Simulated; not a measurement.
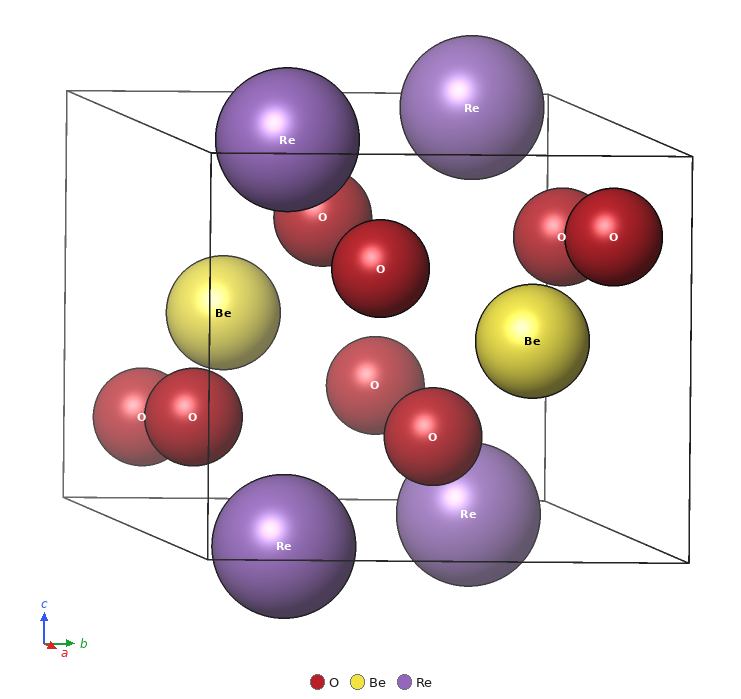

Drawn in the spheres-only manner and seen slightly off an axis. The lines enclose the simulation cell; boundary atoms appear with their images.

```
CELL_PARAMETERS angstrom
4.61850 2.81463 0.00000
4.61850 -2.81463 0.00000
0.15825 0.00000 -4.55444
ATOMIC_POSITIONS crystal
O 0.12490 0.12490 0.21800
O 0.87510 0.87510 0.78200
Be 0.25300 0.25300 0.49500
Be 0.74700 0.74700 0.50500
O 0.37860 0.91800 0.70670
O 0.08200 0.62140 0.29330
O 0.62140 0.08200 0.29330
O 0.91800 0.37860 0.70670
O 0.41040 0.41040 0.75500
O 0.58960 0.58960 0.24500
Re 0.77370 0.22630 0.00000
Re 0.22630 0.77370 0.00000
```

Theory: DFT, PAW plane waves, r2SCAN. Numerical settings: cutoff 500 eV, a 5×5×5 grid in reciprocal space, cold smearing of 0.016 eV, no spin polarisation. The pressure of the cell is -23 GPa.

Question: What are the atomic charges by Bader's partition?

Answer: Be +1.80 e; Re +2.64 e; O -1.14 to -1.06 e.

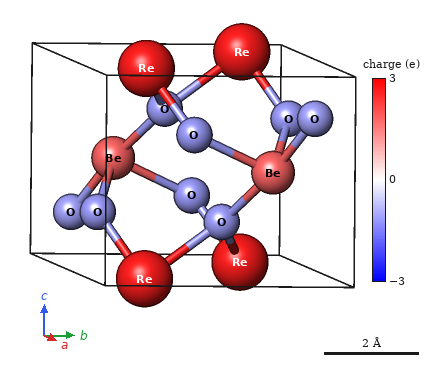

The atoms coloured by those charges.

Note that this is a generated cell, made by putting these elements into a known structure type (the compound may or may not exist in this form), and that it hasn't been relaxed. It was run through an electronic-structure code as a DFT input.

At this level of theory the cell isn't at rest (stretched, at -23 GPa and force components up to 2.8 eV/Å), so its distances can differ from those at equilibrium, the more so the softer the solid.

Run time: the run behind this (12 atoms in its input) took 3 min of wall time on one thread (processor not recorded). The program was a development build.
